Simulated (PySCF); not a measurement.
C$_{4}$H$_{12}$N$_{2}$OSi$_{2}$

Input file:

```
{"job": {"kind": "nmr", "xc": "PBE0", "basis": "pcSseg-1"}, "charge": 0, "multiplicity": 1}
C     -1.060647     1.304411    -1.283410
Si    -0.861416     0.306811     0.326012
C     -1.685913    -1.400698     0.194459
C     -1.463427     1.289347     1.838784
O      0.744769     0.072378     0.592674
Si     2.168753    -0.549938     0.167833
N      2.745106     0.279085    -1.221483
C      1.965942    -2.315829    -0.423513
N      1.848407    -3.404473    -0.758852
H     -0.621916     0.775766    -2.124813
H     -0.569823     2.271229    -1.213090
H     -2.105814     1.484956    -1.514419
H     -1.584550    -1.958321     1.121116
H     -2.745202    -1.323574    -0.027874
H     -1.223894    -1.993694    -0.589851
H     -2.527807     1.489935     1.772954
H     -0.952513     2.244209     1.920505
H     -1.286506     0.743435     2.760264
H      2.948335    -0.542623     1.404712
H      2.684623     1.283908    -1.248919
H      3.574571    -0.039376    -1.693561
```

Run with:

```sh
OMP_NUM_THREADS=1 python probes_run.py task.json out
```

Geometry: GFN2-xTB.

Level of theory: PySCF 2.14.0, PBE0/pcSseg-1, SCF density, gas phase, non-relativistic.

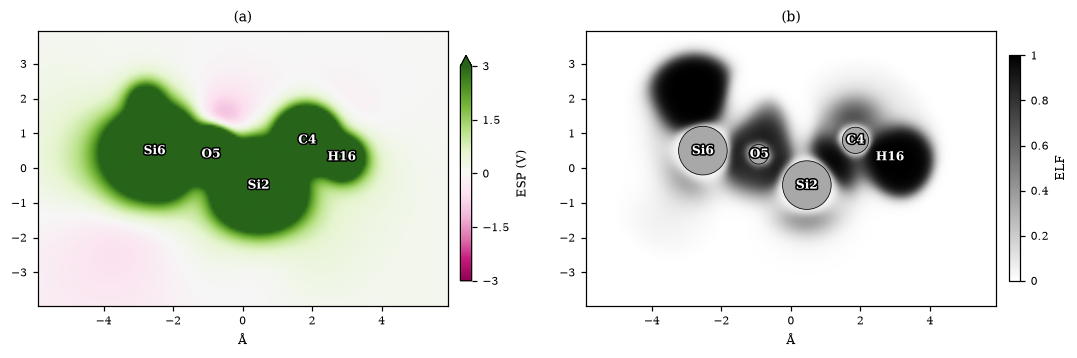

Figure 1. (a) electrostatic potential; (b) electron localisation function on the plane of atoms C4, Si2 and O5. Grey discs cover the atomic cores in the ELF map.

Q: Read the bonding off the picture.

A: Atoms in the plane: Si, C, O and H.
Si–O (1.61 Å): the ELF peaks at about 0.85 between the atoms (a polar covalent bond).
C–Si (1.90 Å): the ELF peaks at about 0.95 between the atoms, as expected for localised, covalent bonding.
C–H (1.09 Å): the ELF climbs to about 1 towards the hydrogen, as it does in any bond to H: a covalent bond by its length.
The ELF also peaks beside O5, away from the bonds: lone-pair regions.
In this plane, outside the dense part of the molecule, the potential is most negative (−1.0 V) near O5.

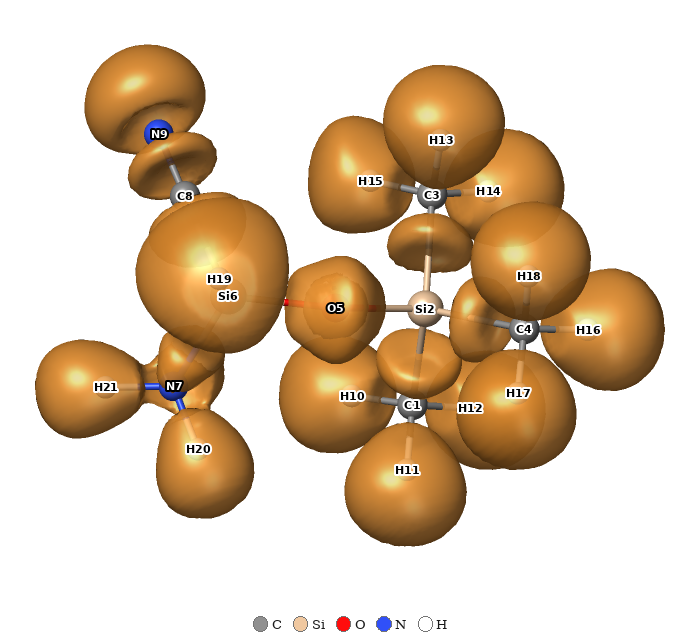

Figure 2. Isosurface of the ELF at 0.8 (orange), seen across its widest extent. Only the valence region is drawn (cores and ρ < 0.01 e/Å³ removed).

Q: Describe the localisation domains.

A: The surface consists of one region between bonded C–N atoms (shared pairs), four regions between bonded C–Si atoms (shared pairs), ten regions around hydrogen nuclei, one lobe on N, pointing away from the bonds (lone pairs), one region wrapped around O (its lone pairs, merged into a ring or cap) and one joined region spread over several atoms (H, N), in which their bonds and any lone pairs are merged.


C–N (1.15 Å): the ELF peaks at about 0.90 between the atoms: a short, multiple covalent bond.

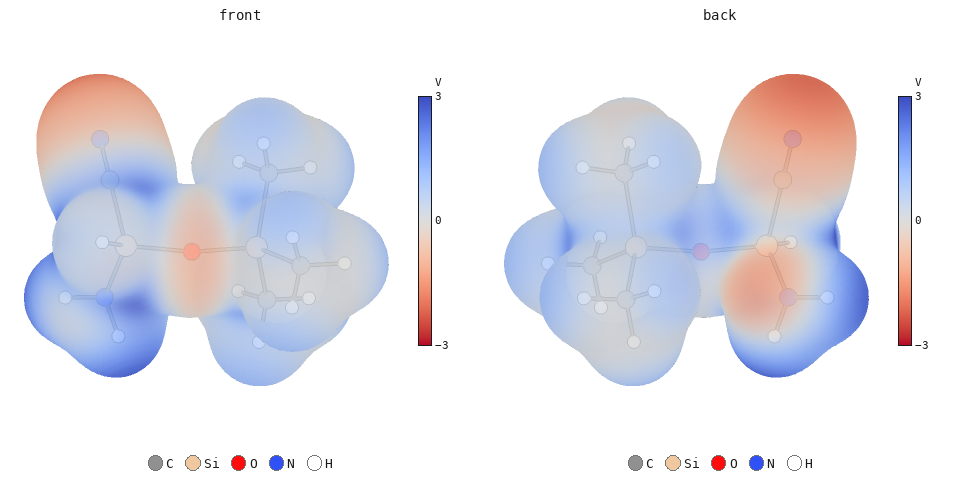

Figure 3. The electrostatic potential painted on the density surface at 0.004 e/bohr³, seen from the front and from behind; red is negative and blue positive.

Q: Which sites attract a positive test charge, and which a negative one?

A: A positive charge is drawn to the negative regions and a negative charge to the positive ones. The most negative region (about −2.0 V) lies over N9, the most positive (about +2.5 V) over Si6, H20 and H21. N9 is a likely acceptor of a hydrogen bond.

Q: What dipole moment does the calculation give?

A: Its dipole moment is 4.01 D.

Cost: the PBE0/pcSseg-1 NMR shielding run behind this (21 atoms in its input) took 3.1 min (wall time) on one thread of Intel Xeon at 2.5 GHz, with a peak memory of 1.1 GiB. The host was shared with other jobs, which can slow a run.
